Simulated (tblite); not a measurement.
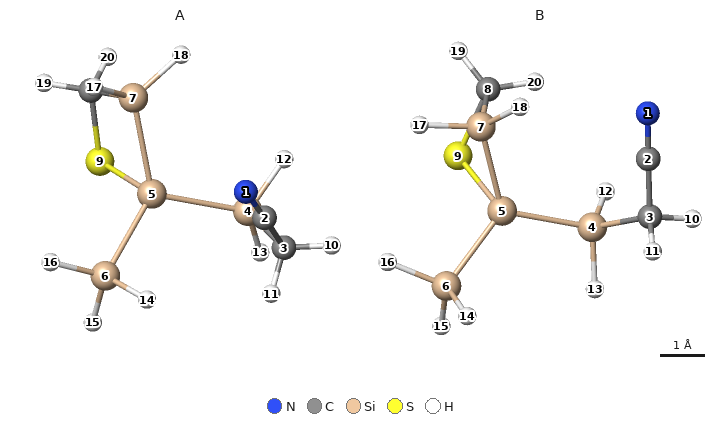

Two geometries of C₃H₁₁NSSi₄, drawn at one scale. One is the start of a relaxation, the other its converged end. Style: ball-and-stick. Shown at a tilt.

Theory: GFN2-xTB geometry optimisation, gas phase (tblite 0.8.0). 

Q: Which one is relaxed?

A: Structure A is the relaxed one. Over 203 geometry steps the energy falls by 1.444 eV. The atom that moves furthest after the best rigid fit is N1 (2.26 Å). By element the largest moves are N 2.26 Å, H 1.82 Å, C 1.58 Å, Si 0.77 Å, S 0.39 Å. Near-neighbour distances that change, for instance: Si7–S9 2.547 → 2.985 Å, Si5–Si7 2.200 → 2.358 Å, Si4–Si5 2.187 → 2.344 Å, Si5–Si6 2.206 → 2.348 Å. Among the angles between lasting bonds that change: Si7–C8–S9 87.4° → 105.2°, Si5–Si4–H13 106.9° → 121.6°, C3–Si4–Si5 116.0° → 102.3°. Among other motions, torsion angles change about Si4–Si5 by about 50°, Si7–C8 by about 40°, C8–S9 by about 35°. Cost: 2.7 s on 1 thread of Arm Neoverse V2, on a shared host.
